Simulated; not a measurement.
# The MoGe2N4 monolayer between two gates

Wanted: Fermi level and gate voltage of the MoGe2N4 monolayer as it is charged.

Program: an electronic-structure code. Level of theory: plane-wave DFT, PBE-D3(BJ), built-in PAW, in the first sound run; inputs show where later runs differ. Results are calculated unless marked as measured.

### Step 1. The structure

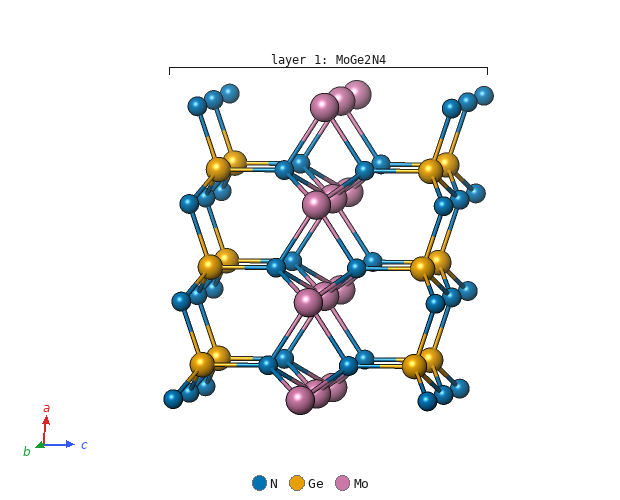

Start, viewed from the side, with the c axis across the page; nitrogen blue, germanium orange, molybdenum pink. 3×2×1 cells are drawn. Bonds to atoms that aren't drawn are left out. Some periodic images of atoms are drawn too.

The cell holds 7 atoms: 4 N, 2 Ge and 1 Mo. Its edges and angles: a = 3.020 Å, b = 3.020 Å, c = 45.209 Å, α = 90.0°, β = 90.0°, γ = 120.0°. Vacuum lies along c.

As a file:

```xyz
7
Lattice="3.0200 0.0000 0.0000 -1.5100 2.6154 0.0000 0.0000 0.0000 45.2091" Properties=species:S:1:pos:R:3
N     0.0000    0.0000   19.0500
Ge    0.0000    1.7436   19.6378
N     0.0000    1.7436   21.4778
Mo    0.0000    0.0000   22.6045
N     0.0000    1.7436   23.7313
Ge    0.0000    1.7436   25.5713
N     0.0000    0.0000   26.1591
```

### Step 2. Relaxing the slab

The starting cell is a guess, so the in-plane lattice and the atoms are relaxed first, with the slab cut off from its images along the normal.

input.yaml

```yaml
crystal:
  lattice:
    - [3.02, 0.0, 0.0]
    - [-1.51, 2.6153967194, 0.0]
    - [0.0, 0.0, 45.209096681]
  atoms:
    - { symbol: "N", position: [0.0, 0.0, 0.4213753735] }
    - { symbol: Ge, position: [0.3333333333, 0.6666666667, 0.4343763881] }
    - { symbol: "N", position: [0.3333333333, 0.6666666667, 0.4750761617] }
    - { symbol: Mo, position: [0.0, 0.0, 0.5] }
    - { symbol: "N", position: [0.3333333333, 0.6666666667, 0.5249238383] }
    - { symbol: Ge, position: [0.3333333333, 0.6666666667, 0.5656236119] }
    - { symbol: "N", position: [0.0, 0.0, 0.5786246265] }
  periodic: [true, true, false]
kpoints:
  mp_grid: { grid: [12, 12, 1] }
hamiltonian:
  xc: pbe
  dispersion: d3bj
scf:
  occupations: { method: fermi_dirac, width: 0.05 }
  convergence: { dr2_threshold: 1.0e-09 }
relax:
  f_tol: 0.004
  max_steps: 90
  cell: {}
output:
  write_potential: true
  write_density: true
  volumetric_format: npy
```

Started as:

```console
dft run input.yaml --threads 4 --pin off --max-ram 16384MiB --backend cpu --events-out ev --progress --plain --runs-dir out
```

Numbers of over 12 decimals in the logs are rounded to 6 here.

Output:

```text
Warning: relax.cell: scf.convergence.dr2_threshold = 1e-9 eV is looser than the 2.39135404493e-10 eV advised for a relaxation that steers and ends on the stress (1e-10 eV for each atom of the cell: 7, times the square of relax.cell.stress_2d_tol = 0.05 N/m over 17.1 Å (the atoms' height at the walk's start and 5 Å past either face), 2.922e-2 GPa, over a crystal's default 0.05). What an SCF threshold leaves in a stress goes as its square root, and in the free energy as the threshold itself, and one threshold admits the most on a small cell: [figures from the program's tests cut] Set scf.convergence.dr2_threshold to 2.39135404493e-10 eV or tighter. [rest of the remark cut]
Engine: dft, x86_64-unknown-linux-gnu
Pseudopotentials: kind: paw
Pseudopotential: N, paw, valence charge 5, recommended cutoff 420 eV (normal), N.paw
Pseudopotential: Ge, paw, valence charge 14, recommended cutoff 420 eV (normal), Ge.paw
Pseudopotential: Mo, paw, valence charge 14, recommended cutoff 420 eV (normal), Mo.paw
Functional definition: PBE
  parameter kappa = 0.804
  parameter beta = 0.066725
  exchange = pbe_x(kappa = kappa, mu = beta*pi^2/3)
  correlation = pbe_c(beta = beta)
Crystal: 7 atoms, lattice volume = 357.084 Å³
Basis set: ecut = 420 eV, 6859 PW (Γ), exchange–correlation on 48×48×640 points (8 copies of the dense FFT grid, shifted against one another)
Bands: 38, of which v1, the nominal top of the filled ones, is band 31 counted from 1 (30 counted from 0)
Symmetry: 12 space group operations
Space group: P-6m2 (ITA 187), of the structure as read, at distance tolerance 7.1e-5 Å
k-points: 19 of 144 (time reversal used)
Non-local potential: N, projectors of the file, l = 0: 2, l = 1: 2, l = 2: 1
Non-local potential: Ge, projectors of the file, l = 0: 2, l = 1: 2, l = 2: 3, l = 3: 1
Non-local potential: Mo, projectors of the file, l = 0: 3, l = 1: 2, l = 2: 2, l = 3: 1
PAW form: soft (Blöchl's): semilocal exchange-correlation on the pseudo side does not see the compensation charge
PAW one-centre angular grid: N, 110 points (default); XC on 64 Gauss nodes
PAW one-centre angular grid: Ge, 590 points (default); XC on 64 Gauss nodes
PAW one-centre angular grid: Mo, 590 points (default); XC on 64 Gauss nodes
Initial density: superposition of atomic densities (neutral atoms: chi_scale 0, normalization atom), corrected by the library's trained network
Initial wavefunctions: pseudopotential atomic-orbital guess
Functional: x = pbe(κ = 0.804, μ = 0.219515), c = pbe(β = 0.066725)
SCF iter   1: F=—  HF=-15084.774213 eV  |F-HF|=—  |Δ(HF+E_count)|=         —  Δρ=3.19e-3  dr2=3.76e-2  ethr=1.77e-3  ⟨swp⟩=13.0  Hψ=4846  notcnv=0  defer=3
preconditioner: auto → Resta (q_TF=auto, 2.038 Å⁻¹)  ε∞=1.6  [insulator: Δε(μ)=0.577 eV  Ē_g=17.966 eV  σ=0.050 eV  W_gap=0.99  n_scr=28 (ndim 8)  ℏωp=14.4 eV  f_vac=0.772  D(μ)=0.01/eV (n_scr^D=0)  ε∞_Penn≈1.6  vacuum switching on, ρ_ref=2.3e-2 e/Å³]
SCF iter   2: F=—  HF=-15084.779209 eV  |F-HF|=—  |Δ(HF+E_count)|=   5.00e-3  Δρ=2.33e-3  dr2=2.99e-2  ethr=6.07e-5  ⟨swp⟩=3.9  Hψ=2167  notcnv=0  defer=31
SCF iter   3: F=—  HF=-15084.775254 eV  |F-HF|=—  |Δ(HF+E_count)|=   3.96e-3  Δρ=1.17e-3  dr2=1.91e-3  ethr=4.82e-5  ⟨swp⟩=2.9  Hψ=1206  notcnv=0  defer=31
SCF iter   4: F=—  HF=-15084.776709 eV  |F-HF|=—  |Δ(HF+E_count)|=   1.46e-3  Δρ=3.52e-4  dr2=1.80e-4  ethr=3.08e-6  ⟨swp⟩=3.8  Hψ=1734  notcnv=0  defer=31
SCF iter   5: F=—  HF=-15084.776858 eV  |F-HF|=—  |Δ(HF+E_count)|=   1.49e-4  Δρ=1.18e-4  dr2=4.51e-5  ethr=2.90e-7  ⟨swp⟩=3.5  Hψ=1796  notcnv=0  defer=31
SCF iter   6: F=—  HF=-15084.776921 eV  |F-HF|=—  |Δ(HF+E_count)|=   6.29e-5  Δρ=4.01e-5  dr2=4.49e-6  ethr=7.28e-8  ⟨swp⟩=2.9  Hψ=1240  notcnv=0  defer=31
SCF iter   7: F=—  HF=-15084.776991 eV  |F-HF|=—  |Δ(HF+E_count)|=   7.04e-5  Δρ=1.58e-5  dr2=4.23e-7  ethr=7.24e-9  ⟨swp⟩=3.2  Hψ=1476  notcnv=0  defer=31
SCF iter   8: F=—  HF=-15084.776992 eV  |F-HF|=—  |Δ(HF+E_count)|=   3.81e-7  Δρ=4.36e-6  dr2=3.63e-8  ethr=6.82e-10  ⟨swp⟩=4.0  Hψ=1709  notcnv=0  defer=31
SCF iter   9: F=—  HF=-15084.776992 eV  |F-HF|=—  |Δ(HF+E_count)|=   5.94e-8  Δρ=1.13e-6  dr2=2.08e-9  ethr=5.86e-11  ⟨swp⟩=3.3  Hψ=1527  notcnv=0  defer=31
SCF iter  10: F=-15084.776992 eV  HF=-15084.776992 eV  |F-HF|=6.22e-10  |Δ(HF+E_count)|=   1.30e-8  Δρ=2.99e-7  dr2=1.53e-10  ethr=1.61e-12  ⟨swp⟩=13.3  Hψ=6132  notcnv=0
SCF 1 converged in 10 iterations: F = -15084.776992 eV  dr2 = 1.53e-10
  greatest PAW one-centre occupation: 0.999 electrons in one spin orbital (limit 2), on the Ge atom at site 5 (counted from 0), in its partial waves of l = 2
relax step   1: F+E_penalty+E_count = -15084.77699174 eV  Δ(F+E_penalty+E_count) = +0.000e0 eV  max|allowed force component| = 1.458e0 eV/Å  Δτ_max = 0.0000 Å  P = +0.391 N/m  Ω = 357.084 Å³  fix = [c, alpha, beta]  reactions: c +0.000 N/m  (10 SCF iters, accepted)
Crystal: 7 atoms, lattice volume = 348.067 Å³
Basis set: ecut = 420 eV, 6631 PW (Γ), exchange–correlation on 48×48×640 points (8 copies of the dense FFT grid, shifted against one another)
Initial density: handed on by an earlier stage of this run
Initial wavefunctions: those handed on with the density
iter 1 solved again at ethr=7.91e-4 eV; its pass at ethr=3.10e-3 eV (dr2=4.90e-1 eV) is discarded
SCF iter   1: F=—  HF=-15085.136787 eV  |F-HF|=—  |Δ(HF+E_count)|=         —  Δρ=1.57e-2  dr2=4.92e-1  ethr=7.91e-4  ⟨swp⟩=2.3  Hψ=5602  notcnv=0
preconditioner: auto → Resta (q_TF=auto, 2.047 Å⁻¹)  ε∞=1.7  [insulator: Δε(μ)=1.566 eV  Ē_g=17.820 eV  σ=0.050 eV  W_gap=1.00  n_scr=28 (ndim 8)  ℏωp=14.6 eV  f_vac=0.762  D(μ)=0.00/eV (n_scr^D=0)  ε∞_Penn≈1.7  vacuum switching on, ρ_ref=2.3e-2 e/Å³]
SCF iter   2: F=—  HF=-15085.043468 eV  |F-HF|=—  |Δ(HF+E_count)|=   9.33e-2  Δρ=7.60e-3  dr2=1.58e-1  ethr=7.91e-4  ⟨swp⟩=3.9  Hψ=1516  notcnv=0  defer=3
SCF iter   3: F=—  HF=-15085.053254 eV  |F-HF|=—  |Δ(HF+E_count)|=   9.79e-3  Δρ=5.96e-3  dr2=2.16e-1  ethr=2.54e-4  ⟨swp⟩=4.9  Hψ=1629  notcnv=0  defer=34
SCF iter   4: F=—  HF=-15085.023537 eV  |F-HF|=—  |Δ(HF+E_count)|=   2.97e-2  Δρ=1.32e-3  dr2=2.32e-3  ethr=2.54e-4  ⟨swp⟩=3.7  Hψ=1250  notcnv=0  defer=34
SCF iter   5: F=—  HF=-15085.024357 eV  |F-HF|=—  |Δ(HF+E_count)|=   8.20e-4  Δρ=3.13e-4  dr2=2.14e-4  ethr=3.74e-6  ⟨swp⟩=3.2  Hψ=1669  notcnv=0  defer=34
SCF iter   6: F=—  HF=-15085.024375 eV  |F-HF|=—  |Δ(HF+E_count)|=   1.87e-5  Δρ=1.51e-4  dr2=1.14e-4  ethr=3.45e-7  ⟨swp⟩=3.6  Hψ=1674  notcnv=0  defer=34
SCF iter   7: F=—  HF=-15085.024339 eV  |F-HF|=—  |Δ(HF+E_count)|=   3.62e-5  Δρ=4.87e-5  dr2=9.66e-6  ethr=1.84e-7  ⟨swp⟩=3.6  Hψ=1643  notcnv=0  defer=34
[...]
SCF iter   9: F=—  HF=-15085.048080 eV  |F-HF|=—  |Δ(HF+E_count)|=   1.68e-8  Δρ=6.99e-7  dr2=1.18e-9  ethr=4.77e-11  ⟨swp⟩=3.8  Hψ=1704  notcnv=0  defer=1
SCF iter  10: F=-15085.048080 eV  HF=-15085.048080 eV  |F-HF|=9.46e-11  |Δ(HF+E_count)|=  4.91e-10  Δρ=1.71e-7  dr2=8.18e-11  ethr=1.61e-12  ⟨swp⟩=12.2  Hψ=5934  notcnv=0
SCF 3 converged in 10 iterations: F = -15085.048080 eV  dr2 = 8.18e-11
relax step   3: F+E_penalty+E_count = -15085.04808004 eV  Δ(F+E_penalty+E_count) = -2.366e-2 eV  max|allowed force component| = 2.703e-1 eV/Å  Δτ_max = 0.0328 Å  P = +0.845 N/m  Ω = 350.876 Å³  energy of the carried Pulay correction = +4.130e-3 eV  fix = [c, alpha, beta]  reactions: c +0.000 N/m  (10 SCF iters, accepted)
[...]
relax step   4: F+E_penalty+E_count = -15085.05032688 eV  Δ(F+E_penalty+E_count) = -2.247e-3 eV  max|allowed force component| = 1.060e-1 eV/Å  Δτ_max = 0.0193 Å  P = +0.049 N/m  Ω = 351.505 Å³  energy of the carried Pulay correction = +3.709e-3 eV  fix = [c, alpha, beta]  reactions: c +0.000 N/m  (10 SCF iters, accepted)
[...]
relax step   5: F+E_penalty+E_count = -15085.05054274 eV  Δ(F+E_penalty+E_count) = -2.159e-4 eV  max|allowed force component| = 2.337e-2 eV/Å  Δτ_max = 0.0092 Å  P = -0.378 N/m  Ω = 352.107 Å³  energy of the carried Pulay correction = +3.306e-3 eV  fix = [c, alpha, beta]  reactions: c -0.000 N/m  (9 SCF iters, accepted)
[...]
relax step   6: F+E_penalty+E_count = -15085.05092649 eV  Δ(F+E_penalty+E_count) = -3.837e-4 eV  max|allowed force component| = 1.116e-3 eV/Å  Δτ_max = 0.0006 Å  P = -0.010 N/m  Ω = 351.713 Å³  energy of the carried Pulay correction = +3.569e-3 eV  fix = [c, alpha, beta]  reactions: c -0.000 N/m  (7 SCF iters, accepted)
[...]
relax step   7: F+E_penalty+E_count = -15085.04765125 eV  Δ(F+E_penalty+E_count) = +3.275e-3 eV  max|allowed force component| = 1.096e-3 eV/Å  Δτ_max = 0.0000 Å  P = -0.084 N/m  Ω = 351.713 Å³  fix = [c, alpha, beta]  reactions: c -0.000 N/m  stress off target by 8.43e-2 N/m on what of the cell is left free  SCF on the basis re-selected at this cell (its energy is not comparable with the rows above)  (6 SCF iters)
[...]
relax step   8: F+E_penalty+E_count = -15085.04772345 eV  Δ(F+E_penalty+E_count) = -7.220e-5 eV  max|allowed force component| = 1.887e-4 eV/Å  Δτ_max = 0.0002 Å  P = +0.000 N/m  Ω = 351.615 Å³  energy of the carried Pulay correction = +6.642e-5 eV  fix = [c, alpha, beta]  reactions: c +0.000 N/m  (6 SCF iters, accepted)
iter 1 solved again at ethr=7.41e-8 eV; its pass at ethr=3.10e-3 eV (dr2=4.60e-5 eV) is discarded
SCF iter   1: F=—  HF=-15085.047513 eV  |F-HF|=—  |Δ(HF+E_count)|=         —  Δρ=1.59e-6  dr2=2.93e-9  ethr=7.41e-8  ⟨swp⟩=7.4  Hψ=9257  notcnv=0
eigensolver tolerance schedule: the retry pair's looser diagonalisation over-reported the residual by 15680.38 of it (diagonalisation noise at 0.60 of the residual, at the tolerance the schedule requests for it); recorded, not acted on — ethr = c·dr2/N_el stays at c = 1.0e-1
SCF iter   2: F=—  HF=-15085.047610 eV  |F-HF|=—  |Δ(HF+E_count)|=   9.68e-5  Δρ=9.34e-7  dr2=6.75e-9  ethr=4.73e-12  ⟨swp⟩=6.8  Hψ=3265  notcnv=0
SCF iter   3: F=-15085.047610 eV  HF=-15085.047610 eV  |F-HF|=7.46e-11  |Δ(HF+E_count)|=  5.07e-10  Δρ=5.92e-7  dr2=4.43e-10  ethr=1.61e-12  ⟨swp⟩=18.0  Hψ=7191  notcnv=0
SCF 9 converged in 3 iterations: F = -15085.047610 eV  dr2 = 4.43e-10
relax step   9: F+E_penalty+E_count = -15085.04760966 eV  Δ(F+E_penalty+E_count) = +1.138e-4 eV  max|allowed force component| = 1.731e-4 eV/Å  Δτ_max = 0.0000 Å  P = -0.001 N/m  Ω = 351.615 Å³  fix = [c, alpha, beta]  reactions: c -0.000 N/m  stress off target by 1.11e-3 N/m on what of the cell is left free  SCF on the basis re-selected at this cell (its energy is not comparable with the rows above)  (3 SCF iters)
basis re-selected at this cell: Δ(F+E_penalty+E_count) = +1.138e-4 eV, ΔP = -0.001 N/m vs the last step (what re-selecting the basis moved, of the pressure what is left beyond the Pulay correction that the steps carried, after the strain that the cell walked since its last selection, with what the two solves' SCF thresholds leave and, on support functions, any second-order correction that the steps lacked; it is no m [...]
WARN: The output density's exchange-correlation potential varies sharply where the density is thin. Do not read a vacuum level from v_tot or v_xc, or from such a field of the output density. On a cell that repeats whose density bears no net charge and no dipole along the vacuum's axis use v_es (v_loc + v_h of the components); under efield.dipole_correction with no amplitude use v_es + v_field, which holds any externa [...]
SCF converged after 3 iterations
Free energy (F): -15085.047610 eV
Harris-Foulkes:  -15085.047610 eV  (|F-HF|=7.46e-11)
Internal energy: -15085.047609 eV  (E = F + TS)
E sigma→0 (E₀):  -15085.047610 eV
Entropy (-TS):   -0.000000 eV (-0.000 meV/atom)
Fermi energy:    -5.028861 eV
--- Per-component energies (eV) ---
  E_band       = -1439.491871
  E_kinetic    = 1187.305273
  E_local      = -375377.941318  (includes V_loc(G=0)·N_el)
  E_nonlocal   = 1170.743635
  E_hartree    = 186551.204000
  E_xc         = -574.587724
  E_vxc        = -663.729768  (∫ρ·V_xc dr)
  E_paw        = -7757.290705  (= ΣΔE_a)
  E_vpaw       = -858.279115  (= ΣTr[D̂ρ^β])
  E_aug_tail   = 0.001083  (compensation charges beyond the density's cutoff)
  E_ewald      = 179717.227981
  E_disp       = -1.709835  (pairwise vdW)
  E_smearing   = -0.000000  (= −TS)
  E_closure    = -0.000000  (closes the sum)
  Σ components = -15085.047610   (vs F -15085.047610, Δ=0.00e0)
--- Forces (eV/Å), atoms counted from 1 ---
  atom   1  N     -0.00000000    -0.00000000    -0.00003771
  atom   2  Ge     0.00000000     0.00000000     0.00017309
  atom   3  N     -0.00000000    -0.00000000    -0.00010518
  atom   4  Mo    -0.00000000    -0.00000000    -0.00000000
  atom   5  N     -0.00000000    -0.00000000     0.00010518
  atom   6  Ge     0.00000000     0.00000000    -0.00017309
  atom   7  N     -0.00000000    -0.00000000     0.00003771
  max |Σ_I F_I| component: 1.26e-15 eV/Å
--- 2D stress c σ (N/m, compression-positive) ---
       -0.001111      -0.000000      -0.000000
       -0.000000      -0.001111       0.000000
        0.000000       0.000000       0.000000
  P = ½ c Tr σ = -0.0011 N/m
--- Band table (eV; the first three rows and the last of 19) ---
  k-point 0: bands = [... 27 lower, -8.1502, -8.1502, -7.5067, -5.7251, -3.4140, -3.3110, -2.8214, -2.8214, ... 3 higher]
  k-point 1: bands = [... 27 lower, -8.3992, -8.2735, -7.3661, -5.6739, -3.5205, -3.3115, -2.8087, -2.6348, ... 3 higher]
  k-point 2: bands = [... 27 lower, -8.6269, -8.5887, -7.4085, -5.9883, -3.5512, -3.2618, -2.9154, -2.1725, ... 3 higher]
  k-point 18: bands = [... 27 lower, -9.3205, -7.9143, -7.3696, -6.2574, -4.4422, -2.4002, -2.1035, -1.6448, ... 3 higher]
  the weakly bound empty levels are not read free of the cell's end (no_gap_told)
--- Relaxed structure (7 steps of the walk, 7 accepted, 2 SCFs on fresh bases) ---
  F+E_penalty+E_count = -15085.04760966 eV   max|allowed force component| = 1.731e-4 eV/Å   (the final SCF, on the basis selected at the relaxed cell)
  cell:  # Å, volume = 351.6148 Å³
    - [2.996783, 0.0, 0.0]
    - [-1.498392, 2.595290, 0.0]
    - [0.0, 0.0, 45.209096681]
  atoms:
    - { symbol: N, position: [1.0573552618554996e-17, -5.1357255561990634e-17, 0.417551] }
    - { symbol: Ge, position: [0.333333, 0.666667, 0.431663] }
    - { symbol: N, position: [0.333333, 0.666667, 0.473145] }
    - { symbol: Mo, position: [1.0573552618554987e-17, -5.135725556199064e-17, 0.500000] }
    - { symbol: N, position: [0.333333, 0.666667, 0.526855] }
    - { symbol: Ge, position: [0.333333, 0.666667, 0.568337] }
    - { symbol: N, position: [1.0573552618554996e-17, -5.1357255561990634e-17, 0.582449] }
```

The job ended after 64 s (4 threads of Intel Xeon Platinum 8259CL at 2.50GHz (Skylake/Cascade Lake), shared host; peak memory 0.89 GiB; 4.1 min of CPU time).

The steps of the relaxation:

| step | energy less that of the first step (eV) | largest force component (eV/Å) | volume (Å³) |
| --- | --- | --- | --- |
| 1 | 0.0000 | 1.4578 | 357.08 |
| 2 | -0.2474 | 0.7994 | 348.07 |
| 3 | -0.2711 | 0.2703 | 350.88 |
| 4 | -0.2733 | 0.1060 | 351.51 |
| 5 | -0.2736 | 0.0234 | 352.11 |
| 6 | -0.2739 | 0.0011 | 351.71 |
| 7* | -0.2707 | 0.0011 | 351.71 |
| 8 | -0.2707 | 0.0002 | 351.61 |
| 9* | -0.2706 | 0.0002 | 351.61 |

Relaxation steps marked * repeat the geometry before them on a plane-wave basis chosen anew for their cell, so energy and pressure can jump there.

The run keeps the 12 symmetry operations that it works with, so distortions that break them were not tested.

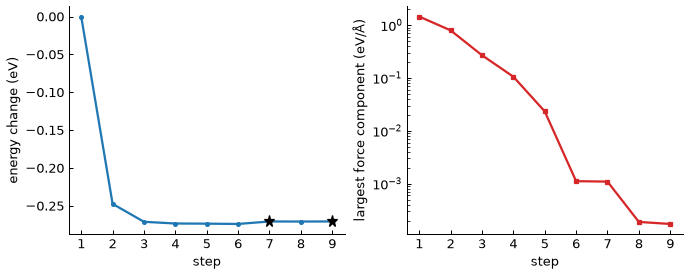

Energy and largest force along the relaxation. Stars mark steps on a basis chosen anew.

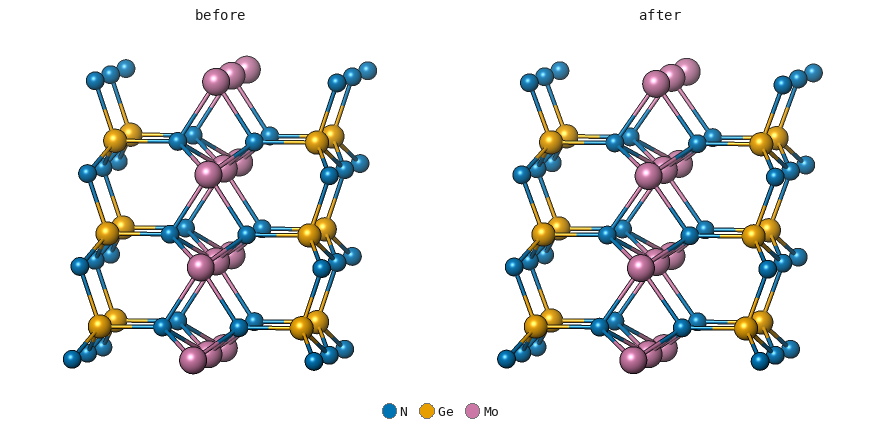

Before and after, at one scale. Bonds to atoms that aren't drawn are left out.

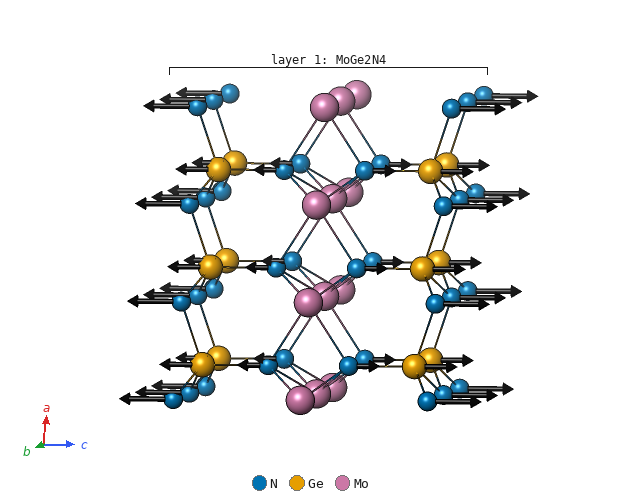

Displacements in the relaxation, exaggerated, measured against the changing cell; the longest in the cell stands for 0.17 Å. Bonds to atoms that aren't drawn are left out. 3×2×1 cells are drawn. Some periodic images of atoms are drawn too.

| cell as run | before | after | change |
| --- | --- | --- | --- |
| a (Å) | 3.020 | 2.997 | -0.8 % |
| b (Å) | 3.020 | 2.997 | -0.8 % |

The atoms that moved most (Å, along periodic axes as changes of fractional coordinates times the final cell, across vacuum about the mean position):

| atom | dx | dy | dz | length |
| --- | --- | --- | --- | --- |
| N7 | 0.000 | 0.000 | 0.173 | 0.173 |
| N1 | 0.000 | 0.000 | -0.173 | 0.173 |
| Ge6 | 0.000 | 0.000 | 0.123 | 0.123 |
| Ge2 | 0.000 | 0.000 | -0.123 | 0.123 |
| N5 | 0.000 | 0.000 | 0.087 | 0.087 |
| N3 | 0.000 | 0.000 | -0.087 | 0.087 |

The relaxed structure:

```cif
data_structure
_symmetry_space_group_name_H-M 'P 1'
_symmetry_Int_Tables_number 1
_cell_length_a 2.9968
_cell_length_b 2.9968
_cell_length_c 45.2091
_cell_angle_alpha 90.000
_cell_angle_beta 90.000
_cell_angle_gamma 120.000
_cell_volume 351.61
loop_
_atom_site_label
_atom_site_type_symbol
_atom_site_fract_x
_atom_site_fract_y
_atom_site_fract_z
_atom_site_occupancy
N1 N 0.00000 0.00000 0.41755 1
Ge2 Ge 0.33333 0.66667 0.43166 1
N3 N 0.33333 0.66667 0.47314 1
Mo4 Mo 0.00000 0.00000 0.50000 1
N5 N 0.33333 0.66667 0.52686 1
Ge6 Ge 0.33333 0.66667 0.56834 1
N7 N 0.00000 0.00000 0.58245 1
```

The lattice constant a goes from 3.020 to 2.997 Å.

(Part 1 of 4 ends here.)

[Logs are printed without paths, hosts, clocks, repeated set-up lines and the standing remarks that a program may print on its own settings, such as how far it seeks lower states.]

[Hosts, paths, dates, database ids (printed as entryN), source tags and the programs' standing remarks are cut or masked in the printed files.]

[Maps of the electrostatic potential energy from the program leave out the sawtooth potential of an applied field or a dipole correction, so their vacuum need not be flat; planar profiles and work functions include it.]
